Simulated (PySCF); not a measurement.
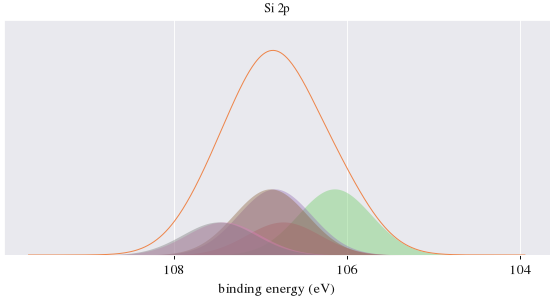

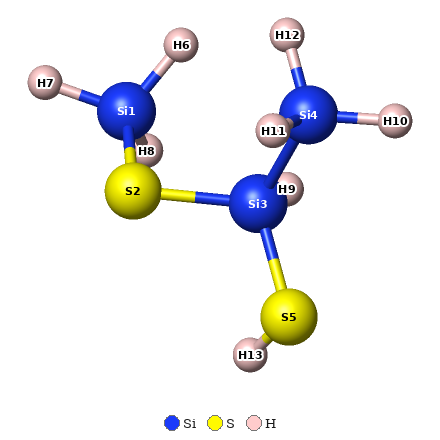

Simulated XPS of Si₃H₈S₂, SMILES [SiH3]S[Si@@H]([SiH3])S. Vertical core-electron binding energies by ΔSCF (HF, pcX-2 on the ionised atom, pcseg-1 elsewhere, spin-free X2C; PySCF 2.14.0, at a PBE0-D3(BJ)/def2-SVP geometry (no frequency check)), gas phase, against the vacuum level. One atom of each kind was ionised; within a panel, areas follow the number of like atoms and 2j + 1 (2p levels are split by first-order spin-orbit coupling, an approximation), Gaussians of 1.0 eV full width. Only the regions named are shown. Lines closer than the width merge in the curve. The order of lines from different atoms under 0.3 eV apart is within the error of the method.

Question: Assign the components.

Answer:
```
   level  atoms  binding energy (eV)
Si 2p1/2    Si1                107.5
Si 2p1/2    Si3                107.4
Si 2p3/2    Si1                106.9
Si 2p3/2    Si3                106.8
Si 2p1/2    Si4                106.7
Si 2p3/2    Si4                106.1
```

Question: How large is the chemical shift across the Si 2p region?

Answer: 0.7 eV, from Si4 at 106.1 eV to Si1 at 106.9 eV.

Caveats: one conformer of a flexible molecule.

The PySCF run behind this (13 atoms in its input) needed 65 s of wall time on one thread of Arm Neoverse V2, with a peak memory of 0.71 GiB. The host was shared with other jobs, which can slow a run.
